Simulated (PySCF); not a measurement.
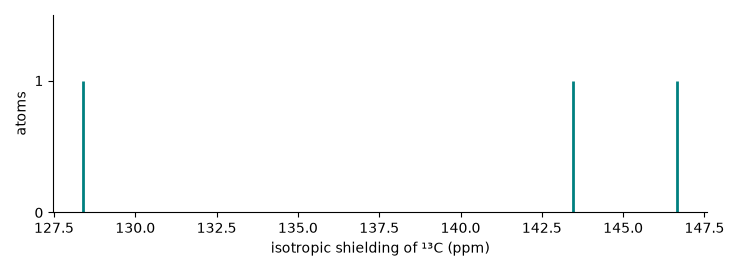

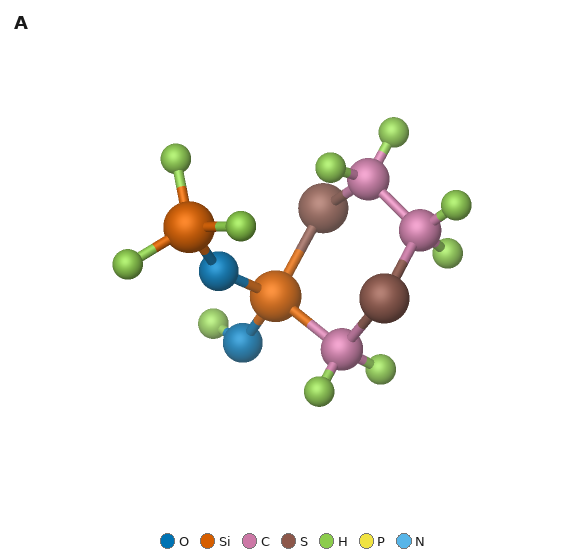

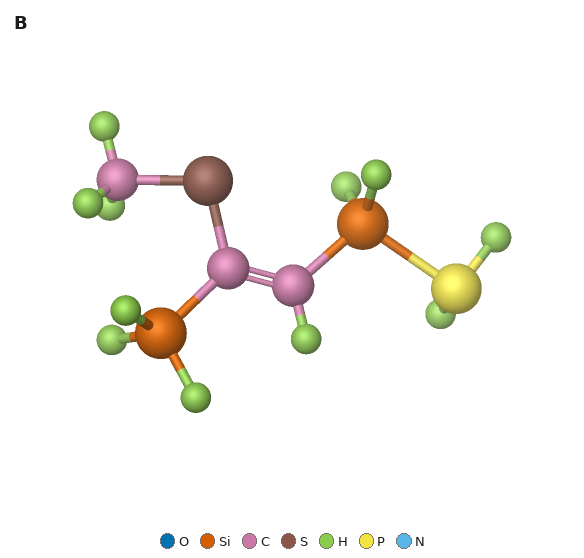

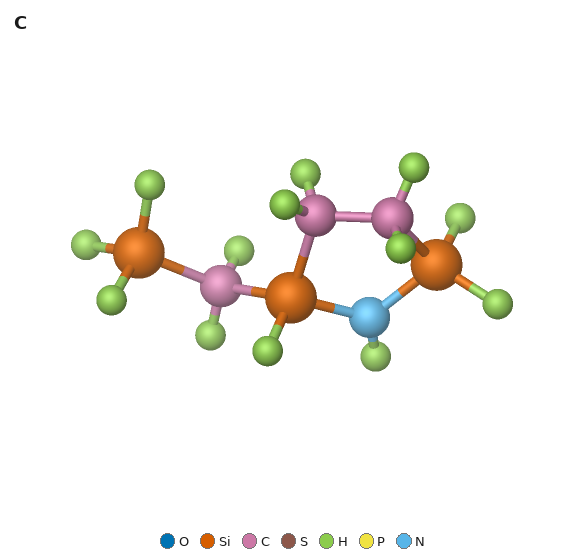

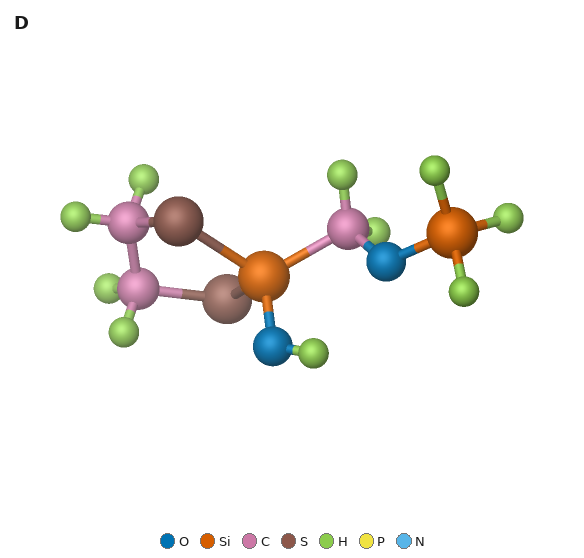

The sticks are computed shieldings of one of the molecules, for one fixed geometry (GFN2-xTB) with near-equal lines merged to their mean. Low shielding means a high chemical shift. Method: GIAO PBE0/pcSseg-1 NMR shielding, non-relativistic, gas phase (PySCF 2.14.0).

### Which molecule gives this pattern?

D, `O[Si]1(CO[SiH3])SCCS1`. Its 3 C atoms give lines at 128.4, 143.5, 146.7 ppm.

The geometry is semi-empirical. Around P, Si such bond lengths and angles can be off by a tenth of an ångström or more and by several degrees, and values that hang on the shape move with them.

Timing: 4 timed runs behind this (PBE0/pcSseg-1 NMR shielding; inputs of 18 to 20 atoms) needed 25 to 44 s of wall time each, on one thread of various AMD EPYC and Intel Xeon processors. The hosts were shared with other jobs, which can slow a run.
